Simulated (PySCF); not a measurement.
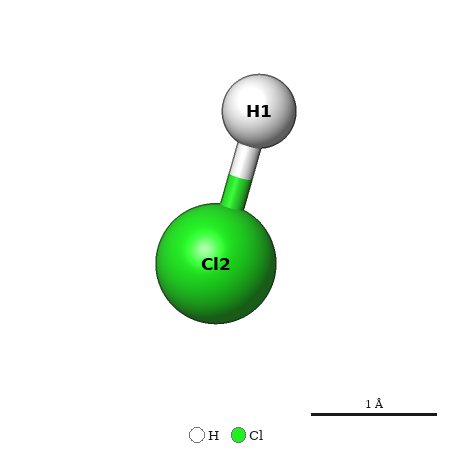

Computed geometry: PBE0-D4/def2-TZVP optimisation. No frequency run is at hand to confirm it as a minimum.

List the bonds and their lengths.

| bond | length (Å) |
| --- | --- |
| H1–Cl2 | 1.279 |

Time and hardware: the PBE0-D4/def2-TZVP relaxation behind this (2 atoms in its input) took 6.2 s on 4 threads of Intel Xeon at 2.5 GHz. The host was shared with other jobs, which can slow a run.
